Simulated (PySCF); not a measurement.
NMR shielding calculation, with input and output: C₂H₈Ge₂N₂

System: C₂H₈Ge₂N₂, SMILES N#C[CH2][GeH2][NH][GeH3].
Method: GIAO PBE0/pcSseg-1 NMR shielding, non-relativistic, gas phase (PySCF 2.14.0).

The geometry comes from this level: GFN2-xTB, NEB image 8 of 0 to 8. It belongs to a series of runs on one base structure; here: NEB image 8 of 0 to 8. Figures and captions count atoms from 1; the log counts them from 0 in places.

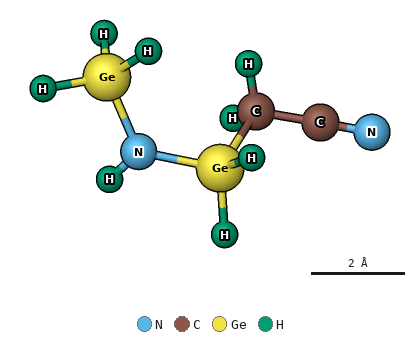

**Figure 1.** The structure as given in the input (ball-and-stick view, seen at a tilt). Sticks mark near contacts. Bond lengths as drawn: C–C 1.43 Å, C–Ge 2.00 Å, C–H 1.09 Å, C–N 1.14 Å, Ge–H 1.49 to 1.51 Å, Ge–N 1.82 Å and H–N 1.01 Å.

**The input**
```
{"job": {"kind": "nmr", "xc": "PBE0", "basis": "pcSseg-1", "pop": false}, "charge": 0, "multiplicity": 1}
N     -3.879200     0.679600     0.760600
C     -2.828800     0.227500     0.722500
C     -1.512600    -0.321000     0.648300
Ge    -0.546600     0.402500    -0.951300
N      1.156500    -0.241500    -1.001600
Ge     2.383500    -0.074000     0.328800
H     -1.577300    -1.410200     0.588300
H     -0.955800    -0.053100     1.550500
H     -1.203900    -0.009600    -2.239600
H     -0.455400     1.896900    -0.842400
H      1.298800    -1.031700    -1.611800
H      2.145700    -1.054000     1.449700
H      2.249200     1.315700     0.853900
H      3.725300    -0.327600    -0.277900
```

The first line tells a small driver script what to run in PySCF; the rest is the geometry in Å.

Machine: 1 CPU thread, shared host.

Launched with:
```bash
OMP_NUM_THREADS=1 python <driver script> task.json out
```

**Output**
```
coarse grid: 55208 points
cycle   1  E = -4343.1659108309  dE = -7.583e-01  |g| = 1.310e+00  |ddm| = 3.675e+00
cycle   2  E = -4342.9371930596  dE =  2.287e-01  |g| = 1.619e+00  |ddm| = 1.709e+00
cycle   3  E = -4343.2689582441  dE = -3.318e-01  |g| = 4.712e-01  |ddm| = 1.341e+00
cycle   4  E = -4343.3140338914  dE = -4.508e-02  |g| = 1.197e-01  |ddm| = 3.561e-01
cycle   5  E = -4343.3160633318  dE = -2.029e-03  |g| = 4.646e-02  |ddm| = 1.037e-01
cycle   6  E = -4343.3165331568  dE = -4.698e-04  |g| = 5.562e-03  |ddm| = 3.944e-02
cycle   7  E = -4343.3165383493  dE = -5.193e-06  |g| = 1.486e-03  |ddm| = 5.719e-03
final grid: 113456 points
cycle   8  E = -4343.3165386353  dE = -8.992e-08  |g| = 1.506e-03  |ddm| = 3.045e-03
cycle   9  E = -4343.3165383082  dE =  3.271e-07  |g| = 2.041e-03  |ddm| = 2.680e-03
cycle  10  E = -4343.3165389751  dE = -6.669e-07  |g| = 6.243e-04  |ddm| = 1.676e-03
cycle  11  E = -4343.3165390594  dE = -8.431e-08  |g| = 6.853e-05  |ddm| = 4.188e-04
cycle  12  E = -4343.3165390601  dE = -7.258e-10  |g| = 7.881e-06  |ddm| = 5.147e-05
```

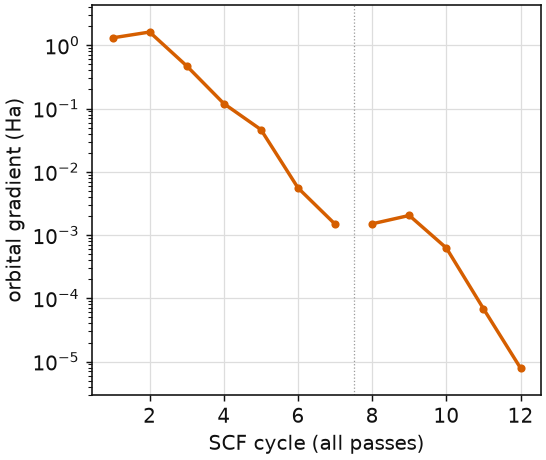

**Figure 2.** Convergence of the self-consistent field: orbital gradient against the SCF cycle. The dotted line marks the change from a coarse to the final integration grid. The first 7 cycles use a coarse grid, the final grid takes over at cycle 8, and the field converges after 12 cycles in all.

```
converged SCF energy = -4343.3165390601

GIAO shielding tensors (ppm)
atom      isotropic    diamagn.    paramagn.     s11        s22        s33       span
  0 N      -29.129     339.362    -368.491   -205.944   -184.122    302.679    508.623
  1 C       66.410     258.220    -191.810    -49.317    -45.275    293.822    343.139
  2 C      184.503     252.592     -68.089    170.322    180.974    202.212     31.890
  3 Ge    1391.706    2756.305   -1364.599   1277.203   1379.288   1518.628    241.425
  4 N      274.649     329.752     -55.103    255.872    262.216    305.859     49.987
  5 Ge    1468.706    2756.409   -1287.703   1343.116   1407.126   1655.876    312.760
  6 H       29.987      29.477       0.511     24.503     29.271     36.188     11.686
  7 H       29.746      31.013      -1.267     23.713     30.305     35.221     11.507
  8 H       26.789      29.340      -2.552     19.822     22.248     38.297     18.475
  9 H       26.912      29.986      -3.074     19.968     22.873     37.894     17.926
 10 H       32.370      33.562      -1.191     21.062     29.804     46.245     25.182
 11 H       27.081      29.521      -2.439     19.517     23.242     38.485     18.968
 12 H       27.428      29.651      -2.223     20.675     23.789     37.820     17.145
 13 H       27.176      28.345      -1.170     19.920     22.201     39.407     19.487
```

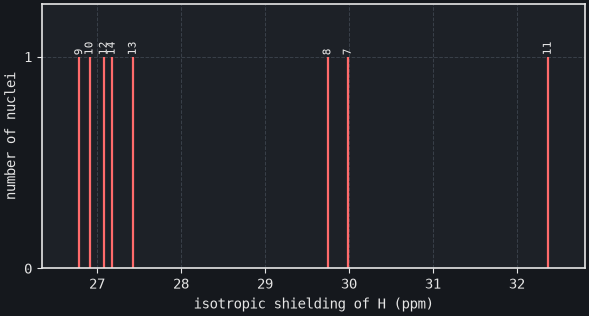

**Figure 3.** Isotropic shieldings of the hydrogen nuclei in this fixed geometry, labelled by atom number; shielding grows to the right, so chemical shift grows to the left. The least shielded is H9 (26.8 ppm), the most shielded H11 (32.4 ppm).

**Results in brief**

| quantity | value |
| --- | --- |
| outcome | converged |
| total energy | −4343.316539 hartree |
| HOMO | −7.40 eV |
| LUMO | 0.00 eV |
| dipole moment | 4.60 D |
| isotropic shielding, N | −29.1 to 274.6 ppm |
| isotropic shielding, C | 66.4 to 184.5 ppm |
| isotropic shielding, Ge | 1391.7 to 1468.7 ppm |
| isotropic shielding, H | 26.8 to 32.4 ppm |
| wall time | 84 s |
| peak memory | 0.89 GiB |

**Remarks**

Spin–orbit coupling is left out, which matters for the heavy atoms.

Hardware used: one thread of Intel Xeon at 2.5 GHz. The machine was shared with other jobs.
